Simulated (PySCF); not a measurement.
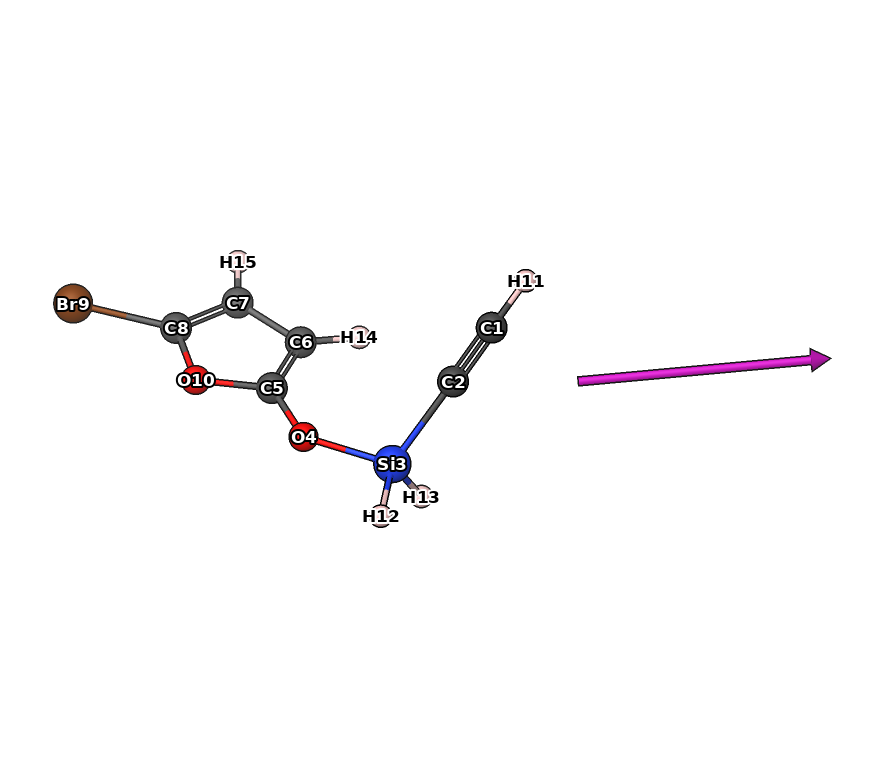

The arrow beside the molecule shows the direction of the dipole moment, from the negative to the positive end (its length means nothing). Computed geometry: GFN2-xTB optimisation. No frequency run is at hand to confirm it as a minimum. Properties computed with PBE0/pcSseg-1, gas phase (PySCF 2.14.0).

> How large is the dipole moment?

3.16 D; it points from the side of Br9 to the side of H11 (the outermost atoms at the two ends).

The geometry is semi-empirical. Around Br, Si such bond lengths and angles can be off by a tenth of an ångström or more and by several degrees, and values that hang on the shape move with them.

Timing: the PBE0/pcSseg-1 NMR shielding run behind this (15 atoms in its input) needed 55 s of wall time on one thread of Arm Neoverse V1, with a peak memory of 1.1 GiB. The host was shared with other jobs, which can slow a run.
